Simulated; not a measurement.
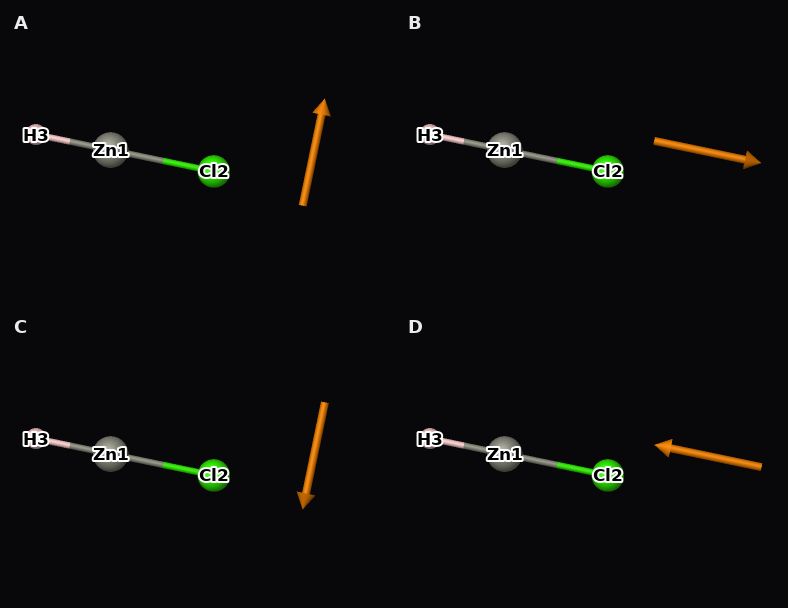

The same molecule four times, each with an arrow. Computed geometry: PBE0-D4/def2-TZVP optimisation. Level of theory: RKS PBE0-D4/def2-TZVP.

**Which arrow points along the dipole moment, from the negative to the positive end?**

D. The dipole moment is 1.75 D; it points from the side of Cl2 to the side of H3 (the outermost atoms at the two ends).

Run time: the PBE0-D4/def2-TZVP relaxation behind this (3 atoms in its input) took 4.4 s on 4 threads (processor not recorded). The program was a development build.
